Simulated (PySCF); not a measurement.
# NMR shielding calculation of BNH₄

- system: BNH₄ (Boranamine), SMILES BN
- method: GIAO PBE0/pcSseg-1 NMR shielding, non-relativistic, gas phase (PySCF 2.14.0)

The geometry comes from this level: GFN2-xTB, MD frame at 900 fs, 300 K. Figures and captions count atoms from 1; the log counts them from 0 in places.

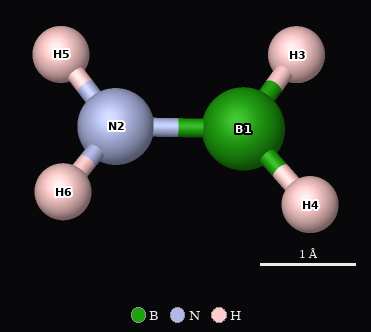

Fig. 1: The input geometry (ball-and-stick view, seen at an oblique angle; atoms are numbered from 1 in the order of the input).

Summary:

| quantity | value |
| --- | --- |
| outcome | converged |
| total energy | −81.916729 hartree |
| HOMO | −8.60 eV |
| LUMO | 0.58 eV |
| dipole moment | 2.21 D |
| isotropic shielding, B | 64.8 ppm |
| isotropic shielding, N | 144.1 ppm |
| isotropic shielding, H | 26.1 to 27.2 ppm |
| hardware | 1 CPU thread, shared host |
| wall time | 0.96 s |
| peak memory | 0.29 GiB |

Input:
```
{"job": {"kind": "nmr", "xc": "PBE0", "basis": "pcSseg-1", "pop": false}, "charge": 0, "multiplicity": 1}
B     -3.279649    -0.198345     0.989324
N     -3.634279     0.307349    -0.205854
H     -3.357287     0.465403     1.940976
H     -2.812380    -1.252973     1.183312
H     -4.090659     1.233794    -0.320136
H     -3.544714    -0.206400    -1.087401
```

The first line tells a small driver script what to run in PySCF; the rest is the geometry in Å.

Run as:
```bash
OMP_NUM_THREADS=1 python <driver script> task.json out
```

Output:
```
coarse grid: 4632 points
cycle   1  E = -81.8813982050  dE =  2.466e-02  |g| = 3.209e-01  |ddm| = 1.862e+00
cycle   2  E = -81.8834442621  dE = -2.046e-03  |g| = 3.381e-01  |ddm| = 4.884e-01
cycle   3  E = -81.9082692381  dE = -2.482e-02  |g| = 5.847e-02  |ddm| = 2.229e-01
cycle   4  E = -81.9090823408  dE = -8.131e-04  |g| = 1.152e-02  |ddm| = 4.555e-02
cycle   5  E = -81.9091143359  dE = -3.200e-05  |g| = 1.205e-03  |ddm| = 8.414e-03
cycle   6  E = -81.9091148415  dE = -5.056e-07  |g| = 9.518e-05  |ddm| = 1.798e-03
final grid: 43688 points
cycle   7  E = -81.9167221976  dE = -1.628e-05  |g| = 5.386e-03  |ddm| = 1.302e-02
cycle   8  E = -81.9167178593  dE =  4.338e-06  |g| = 7.246e-03  |ddm| = 7.278e-03
cycle   9  E = -81.9167287732  dE = -1.091e-05  |g| = 6.479e-04  |ddm| = 3.944e-03
cycle  10  E = -81.9167288877  dE = -1.144e-07  |g| = 9.548e-05  |ddm| = 5.585e-04
cycle  11  E = -81.9167288900  dE = -2.263e-09  |g| = 7.508e-06  |ddm| = 7.869e-05
cycle  12  E = -81.9167288900  dE = -1.536e-11  |g| = 8.370e-07  |ddm| = 9.373e-06
```

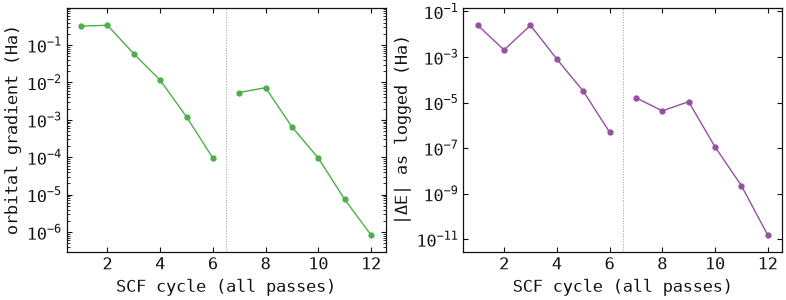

Fig. 2: Convergence of the self-consistent field: orbital gradient and size of the energy change against the SCF cycle. The dotted line marks the change from a coarse to the final integration grid. The first 6 cycles use a coarse grid, the final grid takes over at cycle 7, and the field converges after 12 cycles in all.

```
converged SCF energy = -81.9167288900

GIAO shielding tensors (ppm)
atom      isotropic    diamagn.    paramagn.     s11        s22        s33       span
  0 B       64.768     197.889    -133.121     29.239     36.338    128.727     99.487
  1 N      144.100     316.238    -172.138     41.191    175.589    215.520    174.328
  2 H       27.167      30.655      -3.488     25.913     27.677     27.911      1.998
  3 H       26.796      31.622      -4.825     25.550     27.143     27.696      2.145
  4 H       26.112      27.339      -1.228     22.028     23.937     32.370     10.343
  5 H       26.613      30.714      -4.101     22.529     24.020     33.289     10.761
```

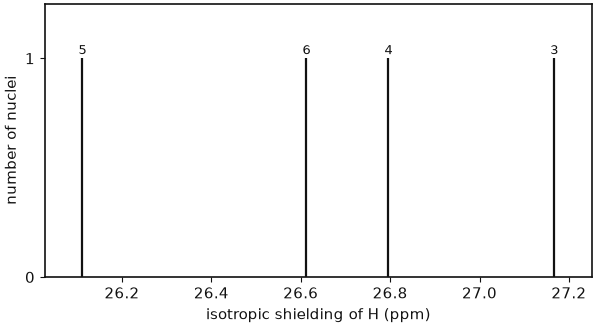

Fig. 3: Isotropic shieldings of the hydrogen nuclei in this fixed geometry, labelled by atom number; shielding grows to the right, so chemical shift grows to the left. The least shielded is H5 (26.1 ppm), the most shielded H3 (27.2 ppm).

Hardware used: one thread of Arm Neoverse V2. The machine was shared with other jobs.
